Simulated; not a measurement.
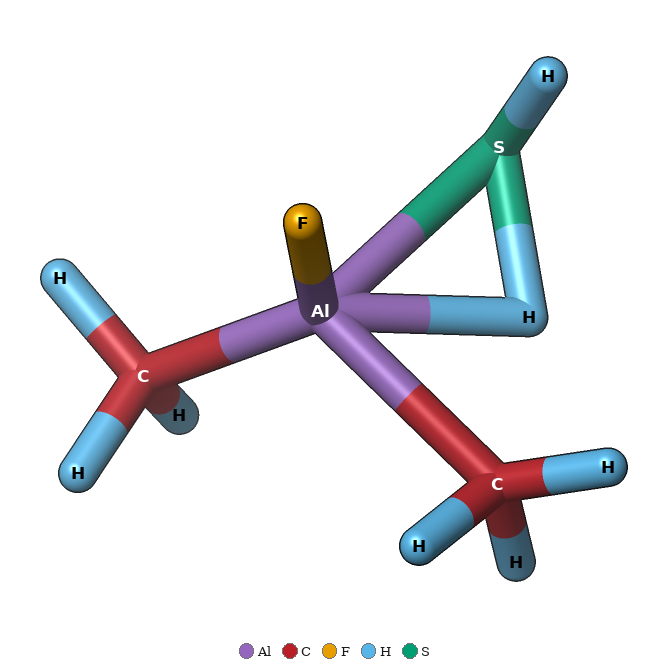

Geometry: start. Properties computed with RKS PBE0-D4/def2-SVP.

### Estimate the dipole moment.

1.78 D.

Timing: the PBE0-D4/def2-SVP run behind this (13 atoms in its input) took 47 s (wall time) on 8 threads of Arm Neoverse V2. The host was shared, and the program was a development build.
